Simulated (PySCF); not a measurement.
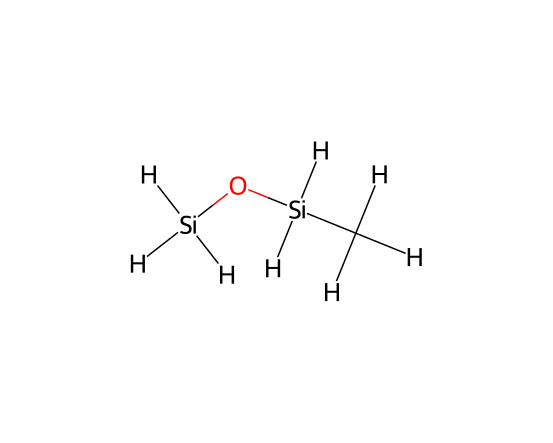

Structural formula above. The computed structure is the end point of a PBE0-D3(BJ)/def2-SVP optimisation. No frequency run is at hand to confirm it as a minimum.

What does the molecule look like in three dimensions?

The molecule is CH8OSi2. SMILES: `C[SiH2]O[SiH3]`. It has no ring. Among its groups: Si–H bond, Si–O bond. Coordination, clear cases only: 1 C tetrahedral; 2 Si tetrahedral.

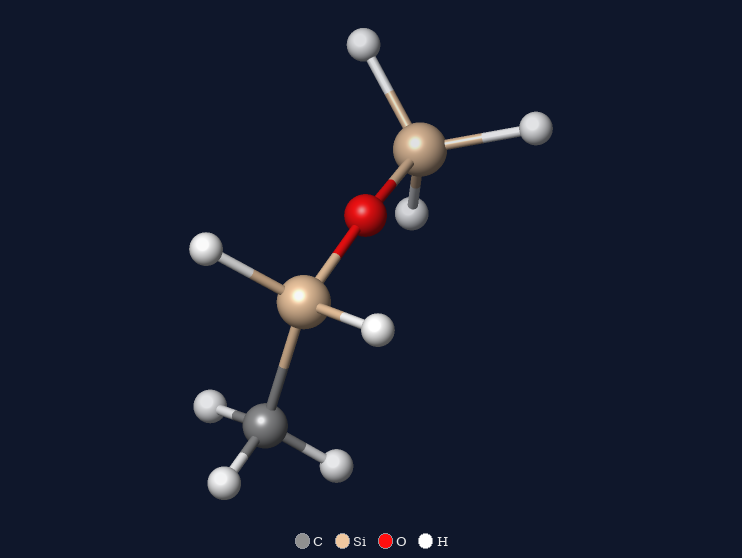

The PBE0-D3(BJ)/def2-SVP geometry optimisation behind this (12 atoms in its input) took 15 s of wall time on one thread of Arm Neoverse V2, with a peak memory of 0.41 GiB. The host was shared, so the time is rough.
